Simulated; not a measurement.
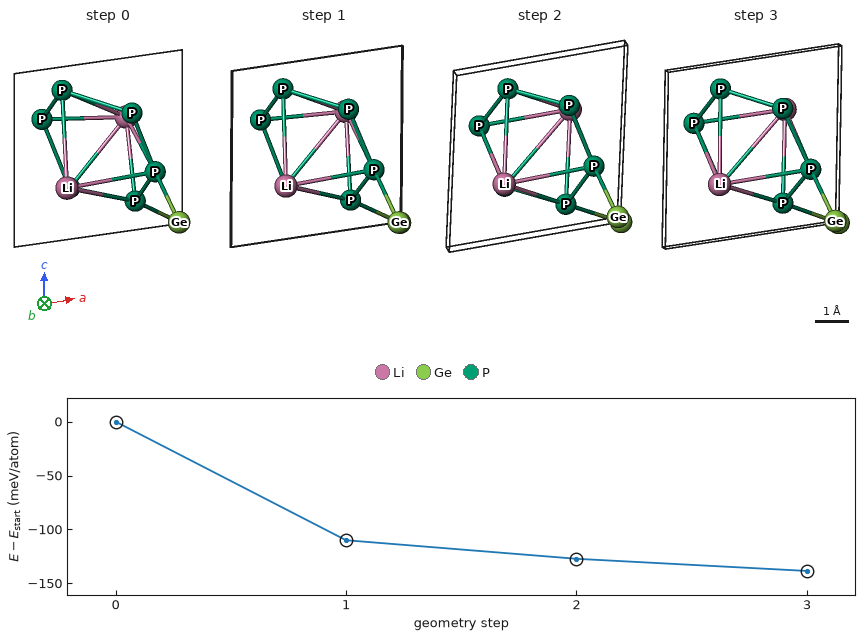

Frames of a relaxation of solid Li2GeP6 (a generated structure, set up in P1) (coarse preliminary run), marked on the history of the run. A ball-and-stick model of the cell of the calculation, seen along the b axis.

Theory: DFT PBE, scalar-relativistic, plane waves, PAW. Settings: plane-wave cutoff 420 eV; k-point mesh 6 × 6 × 6; occupations gaussian; smearing width 0.2 eV; no spin polarisation; cell and atoms relaxed; force threshold 0.025 eV/Å; at most 60 steps.

Describe the path.

Answer. The run was cut off at its time limit before the relaxation converged, so the last structure is only a point on the way. Over 3 geometry steps the energy falls by 139 meV per atom. The largest force component goes from 3.6 to 0.14 eV/Å. The pressure goes from 4.92 to 0.06 GPa. A P atom moves most relative to the cell: 0.24 Å along [−3 0 −1]. By element the largest moves are P 0.24 Å, Li 0.23 Å, Ge 0.11 Å. The volume changes by +5.5 %, with a 5.379 → 5.562 Å (+3.4 %), b 5.508 → 5.551 Å (+0.8 %), c 5.554 → 5.647 Å (+1.7 %), α 76.8° → 78.2°, β 80.0° → 78.4°, γ 80.3° → 78.7°. Near-neighbour distances that change, for instance: Li–P 3.432 → 3.095 Å, Ge–P 2.362 → 2.641 Å, Li–P 2.353 → 2.629 Å, P–P 2.433 → 2.171 Å. Bond angles that change, for instance: Ge–P–P 125.3° → 113.9°, P–Li–P 88.4° → 77.3°, Li–P–P 81.7° → 71.0°. The space group stays P1 (No. 1). The run took 9.5 min on 1 thread of Intel(R) Xeon(R) Processor @ 2.50GHz (Skylake/Cascade Lake), with other jobs on the host, peak memory 0.73 GiB. From step 0 to 1: Li and P atoms move most (0.11 Å), volume +3.7 %, energy −110 meV per atom. From step 1 to 2: a P atom moves most (0.21 Å), volume +0.2 %, energy −17.2 meV per atom. From step 2 to 3: a P atom moves most (0.07 Å), volume +1.6 %, energy −11.3 meV per atom.
